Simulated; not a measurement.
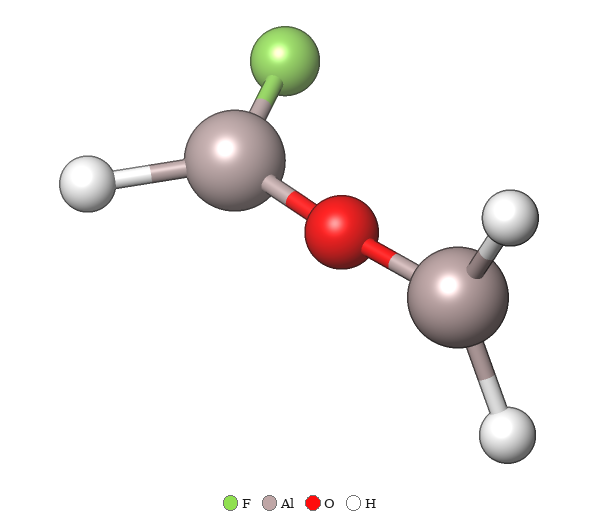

Computed geometry: PBE0-D4/def2-TZVP optimisation. No frequency run is at hand to confirm it as a minimum. Level of theory: RKS PBE0-D4/def2-TZVPP.

Estimate the LUMO energy (Kohn–Sham orbital).

Answer. −1.12 eV.

Give the dispersion correction at this level.

Answer. −9.4 kJ/mol.

What is the HOMO energy (Kohn–Sham orbital)?

Answer. −8.36 eV.

Time and hardware: the PBE0-D4/def2-TZVPP run behind this (7 atoms in its input) needed 2.8 s of wall time on 2 threads of Arm Neoverse V2. The host was shared with other jobs. The program was a development build.
